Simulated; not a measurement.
System: NaCl, space group P6_3/mmc (No. 194) (cell built by us, not taken from a database).

Input file:
```
crystal:
  lattice:
    - [4.721075545, 0.0, 0.0]
    - [-2.3605377725, 4.0885713552, 0.0]
    - [0.0, 0.0, 5.5694830654]
  atoms:
    - { symbol: Na, position: [0.3333333333, 0.6666666667, -0.062497344] }
    - { symbol: Na, position: [0.6666666667, 0.3333333333, 0.437502656] }
    - { symbol: Cl, position: [0.3333333333, 0.6666666667, 0.437497344] }
    - { symbol: Cl, position: [0.6666666667, 0.3333333333, 0.937497344] }
kpoints:
  mp_grid: { grid: [6, 6, 4] }
hamiltonian:
  xc: pbe
scf:
  occupations: { method: fixed }
dielectric: {}
```

Command:
```bash
dft run input.yaml --threads 2 --pin off --max-ram 2211MiB --backend cpu --events-out ev --progress --plain --runs-dir out
```

Calculation: Born effective charges by linear response at the zone centre, in units of the proton charge, Cartesian axes of the given cell; DFT, PBE, plane waves, PAW. Level: PBE, no spin polarisation.

periodic directions 3; potentials PAW; wave cutoff 420 eV; k mesh 6×6×4.

What does the calculation give for the mean Born effective charge of each atom? The cases: Na 1; Na 2; Cl 1; Cl 2.

All are equal in size, 1.03 e, and the charges add up to 0.00 e. The diagonal components of each atom differ by at most 0.13 e. The Born charge xx, in e, is 0.989 for Na 1, 0.989 for Na 2, −0.989 for Cl 1 and −0.989 for Cl 2. The Born charge zz, in e, is 1.116 for Na 1, 1.116 for Na 2, −1.116 for Cl 1 and −1.116 for Cl 2.

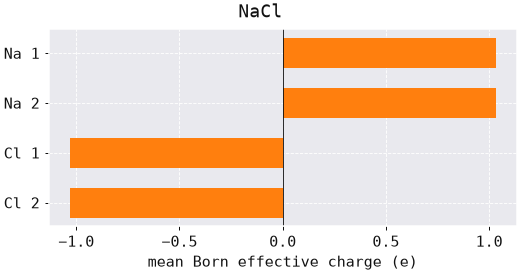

Limits of the calculation: structure snapped to symmetry.

Timing: the run behind this (4 atoms in its input) needed 46 s on 2 threads of Arm Neoverse V1, with a peak memory of 0.69 GiB. The host was shared, and the program was a development build.
